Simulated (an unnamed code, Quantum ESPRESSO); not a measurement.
# honeycomb BP, 1 layer in a field-effect set-up, part 2 of 7

Wanted: induced charge and band edges of honeycomb BP, 1 layer beside a charged plate.

Quantum ESPRESSO 7.5; plane-wave DFT, LDA, GBRV ultrasoft pseudopotentials; geometry by the unnamed code with PAW datasets.

So far: The structure; Relaxation with the unnamed code.

## Step 3: SCF with pw.x: neutral sheet, no gate

The neutral sheet is the reference for densities and bands.

Level of this step: plane-wave DFT, LDA, GBRV ultrasoft pseudopotentials (Quantum ESPRESSO 7.5).

g0.in

```
&control
  prefix = 'g0'
  outdir = './out'
  pseudo_dir = './pseudo'
  calculation = 'scf'
  tprnfor = .true.
  tefield = .true.
  dipfield = .true.
/
&system
  ibrav = 0
  nat = 2
  ntyp = 2
  ecutwfc = 40
  ecutrho = 200
  occupations = 'smearing'
  smearing = 'fd'
  degauss = 0.004
  edir = 3
  emaxpos = 0.251636
  eopreg = 0.01
  eamp = 0.0
  nbnd = 10
/
&electrons
  conv_thr = 1e-07
  mixing_beta = 0.4
  electron_maxstep = 120
  mixing_mode = 'local-TF'
/
ATOMIC_SPECIES
  P   30.9738  p_lda_v1.5.uspp.F.UPF
  B   10.8100  b_lda_v1.4.uspp.F.UPF
CELL_PARAMETERS angstrom
  3.21398462625137 0.00000000000000 0.00000000000000
  -1.60699231312569 2.78339233370633 -0.00000000000000
  0.00000000000000 0.00000000000000 22.00000000000000
ATOMIC_POSITIONS crystal
  P   0.666666666667 0.333333333333 0.499999988384
  B   0.333333333333 0.666666666667 0.500000011616
K_POINTS automatic
  12 12 1 0 0 0
```

On the command line:

```sh
$ OMP_NUM_THREADS=1 mpirun -n 2 pw.x -nk 2 -in g0.in > g0.out
```

The program printed:

```text
Program PWSCF v.7.5 starts
[citation notice left out]

     Parallel version (MPI & OpenMP), running on       2 processor cores
     Number of MPI processes:                 2
     Threads/MPI process:                     1

     MPI processes distributed on     1 nodes
[...]
Current dimensions of program PWSCF are:
     Max number of different atomic species (ntypx) = 10
     Max number of k-points (npk) =  40000
     Max angular momentum in pseudopotentials (lmaxx) =  4
     Presently no symmetry can be used with electric field

     K-points division:     npool     =       2
     Subspace diagonalization in iterative solution of the eigenvalue problem:
     a serial algorithm will be used

     G-vector sticks info
     --------------------
     sticks:   dense  smooth     PW     G-vecs:    dense   smooth      PW
     Sum         511     421    139                63613    45395    8899

     Using Slab Decomposition

     bravais-lattice index     =            0
     lattice parameter (alat)  =       6.0736  a.u.
     unit-cell volume          =    1328.1206 (a.u.)^3
     number of atoms/cell      =            2
     number of atomic types    =            2
     number of electrons       =         8.00
     number of Kohn-Sham states=           10
     kinetic-energy cutoff     =      40.0000  Ry
     charge density cutoff     =     200.0000  Ry
     scf convergence threshold =      1.0E-07
     mixing beta               =       0.4000
     number of iterations used =            8  local-TF  mixing
     Exchange-correlation=  SLA  PZ   NOGX NOGC
                           (   1   1   0   0   0   0   0)

     celldm(1)=   6.073551  celldm(2)=   0.000000  celldm(3)=   0.000000
     celldm(4)=   0.000000  celldm(5)=   0.000000  celldm(6)=   0.000000

     crystal axes: (cart. coord. in units of alat)
               a(1) = (   1.000000   0.000000   0.000000 )
               a(2) = (  -0.500000   0.866025  -0.000000 )
               a(3) = (   0.000000   0.000000   6.845086 )

     reciprocal axes: (cart. coord. in units 2 pi/alat)
               b(1) = (  1.000000  0.577350 -0.000000 )
               b(2) = (  0.000000  1.154701  0.000000 )
               b(3) = ( -0.000000  0.000000  0.146090 )

     PseudoPot. # 1 for P  read from file:
     ./pseudo/p_lda_v1.5.uspp.F.UPF
     Pseudo is Ultrasoft + core correction, Zval =  5.0
     Generated by new atomic code, or converted to UPF format
     Using radial grid of  903 points,  6 beta functions with:
                l(1) =   0
                l(2) =   0
                l(3) =   1
                l(4) =   1
                l(5) =   2
                l(6) =   2
     Q(r) pseudized with  8 coefficients,  rinner =    1.300   1.300   1.300
                                                       1.300   1.300

     PseudoPot. # 2 for B  read from file:
     ./pseudo/b_lda_v1.4.uspp.F.UPF
     Pseudo is Ultrasoft + core correction, Zval =  3.0
     Generated by new atomic code, or converted to UPF format
     Using radial grid of  781 points,  4 beta functions with:
                l(1) =   0
                l(2) =   0
                l(3) =   1
                l(4) =   1
     Q(r) pseudized with  8 coefficients,  rinner =    1.100   1.100   1.100

     atomic species   valence    mass     pseudopotential
     P                 5.00    30.97380     P ( 1.00)
     B                 3.00    10.81000     B ( 1.00)

     No symmetry found

   Cartesian axes

     site n.     atom                  positions (alat units)
         1        P      tau(   1) = (   0.5000000   0.2886751   3.4225427  )
         2        B      tau(   2) = (  -0.0000000   0.5773503   3.4225429  )

     number of k points=    74  Fermi-Dirac smearing, width (Ry)=  0.0040
                       cart. coord. in units 2pi/alat
        k(    1) = (   0.0000000   0.0000000   0.0000000), wk =   0.0138889
        k(    2) = (   0.0000000   0.0962250   0.0000000), wk =   0.0277778
        k(    3) = (   0.0000000   0.1924501   0.0000000), wk =   0.0277778
        k(    4) = (   0.0000000   0.2886751   0.0000000), wk =   0.0277778
        k(    5) = (   0.0000000   0.3849002   0.0000000), wk =   0.0277778
        k(    6) = (   0.0000000   0.4811252   0.0000000), wk =   0.0277778
        k(    7) = (   0.0000000  -0.5773503   0.0000000), wk =   0.0138889
        k(    8) = (   0.0833333   0.0481125   0.0000000), wk =   0.0277778
        k(    9) = (   0.0833333   0.1443376   0.0000000), wk =   0.0277778
        k(   10) = (   0.0833333   0.2405626   0.0000000), wk =   0.0277778
[...]
k(   74) = (  -0.5000000  -0.8660254   0.0000000), wk =   0.0138889

     Dense  grid:    63613 G-vectors     FFT dimensions: (  27,  27, 192)

     Smooth grid:    45395 G-vectors     FFT dimensions: (  25,  25, 180)

     Initial potential from superposition of free atoms

     starting charge       7.9996, renormalised to       8.0000

     negative rho (up, down):  8.553E-05 0.000E+00

     Adding external electric field

     Computed dipole along edir(3) :
        Dipole                0.0000 Ry au,          0.0000 Debye
        Dipole field          0.0000 Ry au,

        Potential amp.       -0.0000 Ry
        Total length         41.1582 bohr

     Starting wfcs are    8 randomized atomic wfcs +    2 random wfcs

     Self-consistent Calculation

     iteration #  1     ecut=    40.00 Ry     beta= 0.40
     Davidson diagonalization with overlap
     ethr =  1.00E-02,  avg # of iterations =  6.9

     negative rho (up, down):  2.332E-07 0.000E+00

     Adding external electric field

     Computed dipole along edir(3) :
        Dipole               -0.0359 Ry au,         -0.0911 Debye
        Dipole field         -0.0003 Ry au,

        Potential amp.        0.0279 Ry
        Total length         41.1582 bohr

     total energy              =     -21.95135118 Ry
     estimated scf accuracy    <       0.20001261 Ry

     iteration #  2     ecut=    40.00 Ry     beta= 0.40
[...]
Dipole               -0.0996 Ry au,         -0.2531 Debye
[...]
total energy              =     -21.93279260 Ry
[...]
iteration #  6     ecut=    40.00 Ry     beta= 0.40
[...]
negative rho (up, down):  4.085E-04 0.000E+00

[...]
Dipole               -0.2603 Ry au,         -0.6616 Debye
[...]
total energy              =     -21.93311594 Ry
     estimated scf accuracy    <       0.00198416 Ry

     iteration #  7     ecut=    40.00 Ry     beta= 0.40
[...]
negative rho (up, down):  2.943E-03 0.000E+00

[...]
Dipole               -0.1727 Ry au,         -0.4391 Debye
[...]
total energy              =     -21.93215718 Ry
     estimated scf accuracy    <       0.00218810 Ry

     iteration #  8     ecut=    40.00 Ry     beta= 0.40
[...]
negative rho (up, down):  2.241E-03 0.000E+00

[...]
Dipole               -0.0763 Ry au,         -0.1939 Debye
[...]
total energy              =     -21.93199100 Ry
     estimated scf accuracy    <       0.00187194 Ry

     iteration #  9     ecut=    40.00 Ry     beta= 0.40
[...]
negative rho (up, down):  1.892E-03 0.000E+00

[...]
Dipole               -0.0211 Ry au,         -0.0536 Debye
[...]
total energy              =     -21.93212464 Ry
     estimated scf accuracy    <       0.00026321 Ry

     iteration # 10     ecut=    40.00 Ry     beta= 0.40
[...]
c_bands:  1 eigenvalues not converged
     c_bands:  1 eigenvalues not converged
     c_bands:  1 eigenvalues not converged
     c_bands:  1 eigenvalues not converged
     c_bands:  1 eigenvalues not converged
     c_bands:  1 eigenvalues not converged
     c_bands:  1 eigenvalues not converged
[...]
negative rho (up, down):  1.990E-03 0.000E+00

[...]
Dipole               -0.0090 Ry au,         -0.0229 Debye
[...]
total energy              =     -21.93215066 Ry
     estimated scf accuracy    <       0.00009135 Ry

     iteration # 11     ecut=    40.00 Ry     beta= 0.40
[...]
negative rho (up, down):  1.265E-03 0.000E+00

[...]
Dipole               -0.0047 Ry au,         -0.0118 Debye
[...]
total energy              =     -21.93215784 Ry
     estimated scf accuracy    <       0.00002519 Ry

     iteration # 12     ecut=    40.00 Ry     beta= 0.40
[...]
c_bands:  1 eigenvalues not converged
     c_bands:  1 eigenvalues not converged
     c_bands:  1 eigenvalues not converged
     c_bands:  1 eigenvalues not converged
     c_bands:  1 eigenvalues not converged
     c_bands:  1 eigenvalues not converged
[...]
negative rho (up, down):  9.976E-04 0.000E+00

[...]
Dipole               -0.0037 Ry au,         -0.0094 Debye
[...]
total energy              =     -21.93215706 Ry
     estimated scf accuracy    <       0.00000809 Ry

     iteration # 13     ecut=    40.00 Ry     beta= 0.40
[...]
c_bands:  1 eigenvalues not converged
     c_bands:  1 eigenvalues not converged
     c_bands:  1 eigenvalues not converged
[...]
negative rho (up, down):  4.686E-04 0.000E+00

[...]
Dipole               -0.0011 Ry au,         -0.0028 Debye
[...]
total energy              =     -21.93215716 Ry
     estimated scf accuracy    <       0.00000263 Ry

     iteration # 14     ecut=    40.00 Ry     beta= 0.40
[...]
negative rho (up, down):  2.992E-04 0.000E+00

[...]
Dipole               -0.0003 Ry au,         -0.0007 Debye
[...]
total energy              =     -21.93215676 Ry
     estimated scf accuracy    <       0.00000054 Ry

     iteration # 15     ecut=    40.00 Ry     beta= 0.40
[...]
negative rho (up, down):  2.002E-04 0.000E+00

[...]
Dipole                0.0000 Ry au,          0.0001 Debye
[...]
total energy              =     -21.93215731 Ry
     estimated scf accuracy    <       0.00000016 Ry

     iteration # 16     ecut=    40.00 Ry     beta= 0.40
[...]
negative rho (up, down):  1.994E-04 0.000E+00

[...]
Dipole               -0.0003 Ry au,         -0.0006 Debye
[...]
End of self-consistent calculation

          k = 0.0000 0.0000 0.0000 (  5603 PWs)   bands (ev):

   -17.2718  -7.8238  -5.3243  -5.3243   0.1109   0.9415   0.9415   1.3636
     1.5183   1.9706

          k = 0.0000 0.0962 0.0000 (  5645 PWs)   bands (ev):

   -17.1670  -7.7090  -5.8514  -5.5280   0.2272   0.7483   1.3681   1.4950
     1.6584   2.4721

          k = 0.0000 0.1925 0.0000 (  5641 PWs)   bands (ev):

   -16.8555  -7.3674  -7.0972  -5.9986   0.2520   0.6838   1.8868   2.0638
     2.5018   2.8444

          k = 0.0000 0.2887 0.0000 (  5669 PWs)   bands (ev):

   -16.3482  -8.5922  -6.8091  -6.5136  -0.1737   1.2908   1.4069   2.5578
     2.7361   3.5313

          k = 0.0000 0.3849 0.0000 (  5676 PWs)   bands (ev):

   -15.6748 -10.0677  -6.9386  -6.0613  -0.5445  -0.1756   2.1625   3.4646
     3.6760   4.4419

          k = 0.0000 0.4811 0.0000 (  5682 PWs)   bands (ev):

   -14.9328 -11.3207  -7.2112  -5.2176  -1.5567  -0.7840   3.2388   4.6039
     4.8778   5.5751

[...]
the Fermi energy is    -3.2271 ev

!    total energy              =     -21.93215732 Ry
     estimated scf accuracy    <       0.00000002 Ry
     smearing contrib. (-TS)   =      -0.00000083 Ry
     internal energy E=F+TS    =     -21.93215650 Ry

     The total energy is F=E-TS. E is the sum of the following terms:
     one-electron contribution =    -140.07942638 Ry
     hartree contribution      =      70.95368345 Ry
     xc contribution           =      -8.82139265 Ry
     ewald contribution        =      56.01497908 Ry
     electric field correction =       0.00000000 Ry

     convergence has been achieved in  16 iterations

     negative rho (up, down):  1.994E-04 0.000E+00

     Forces acting on atoms (cartesian axes, Ry/au):

     atom    1 type  1   force =    -0.00000011   -0.00000011    0.00000090
     atom    2 type  2   force =     0.00000011    0.00000011   -0.00000090

     Total force =     0.000001     Total SCF correction =     0.000242
     SCF correction compared to forces is large: reduce conv_thr to get better values

[...]
=------------------------------------------------------------------------------=
   JOB DONE.
=------------------------------------------------------------------------------=
[key lines of the parts left out:]
Dipole field         -0.0000 Ry au,
```

Numbers from this step:

```
free energy                          : -298.4022 eV
Fermi energy                         : -3.227 eV
dipole along the normal              : -1.25e-4 e·Å
valence top, on the run's zero       : -3.650 eV
conduction bottom, on the run's zero : -2.804 eV
gap by band count                    : 0.8453 eV
```

The run needed 16 iterations to bring the estimated error under 1e-07 Ry.

## Step 4: Valence density

plot_num = 0 writes the valence density.

g0.rho.in

```
&inputpp
  prefix = 'g0'
  outdir = './out'
  filplot = 'g0.rho.dat'
  plot_num = 0
/
```

On the command line:

```sh
$ OMP_NUM_THREADS=1 mpirun -n 2 pp.x -in g0.rho.in > g0.rho.out
```

The program printed:

```text
[banner, memory and clock lines left out]
Program POST-PROC v.7.5 starts

          URL

     ./out/g0.save/

     IMPORTANT: XC functional enforced from input :
     Exchange-correlation= PZ
                           (   1   1   0   0   0   0   0)
     Any further DFT definition will be discarded
     Please, verify this is what you really want

     negative rho (up, down):  1.994E-04 0.000E+00

     Adding external electric field

     Computed dipole along edir(3) :
        Dipole               -0.0003 Ry au,         -0.0006 Debye
        Dipole field         -0.0000 Ry au,

        Potential amp.        0.0002 Ry
        Total length         41.1582 bohr

     Calling punch_plot, plot_num =   0
     Writing data to file  g0.rho.dat
     Message from routine chdens:
     namelist plot not found or invalid, exiting
```

Read from the output:

```
electrons by integration : 8.000 e
```

Mean over planes. Table of valence density, planar mean by z:

```csv
z (Å),"valence density, planar mean (e/Å³)"
6,7.2e-7
8,4.4e-4
10,0.159
12,0.159
14,4.4e-4
16,7.2e-7
```

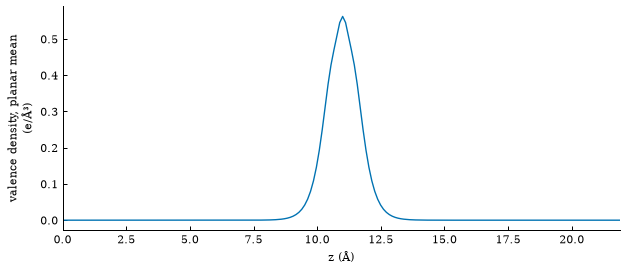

Valence density, planar mean, plotted against z.

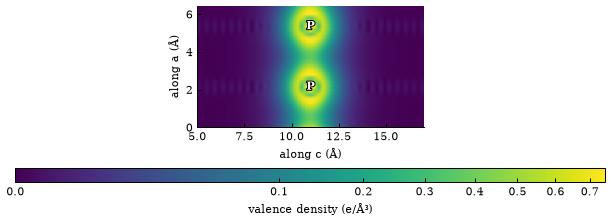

Valence density in the ca plane at fractional y = 0.333, with atoms of P within 0.2 Å of it. It is the smooth field of the valence electrons, not physical close to the nuclei. The colour scale is stretched toward low values. The far vacuum is left out of the map.

## Step 5: Electrostatic potential

The neutral sheet's potential is written as the reference.

g0.pot.in

```
&inputpp
  prefix = 'g0'
  outdir = './out'
  filplot = 'g0.pot.dat'
  plot_num = 11
/
```

On the command line:

```sh
$ OMP_NUM_THREADS=1 mpirun -n 2 pp.x -in g0.pot.in > g0.pot.out
```

(Part 2 of 7 ends here.)

[Logs are printed without paths, hosts, clocks, repeated set-up lines and the standing remarks that a program may print on its own settings, such as how far it seeks lower states.]

[Hosts, paths, dates, database ids (printed as entryN), source tags and the programs' standing remarks are cut or masked in the printed files.]

[Maps of the electrostatic potential energy from the unnamed code leave out the sawtooth potential of an applied field or a dipole correction, so their vacuum need not be flat; planar profiles and work functions include it.]
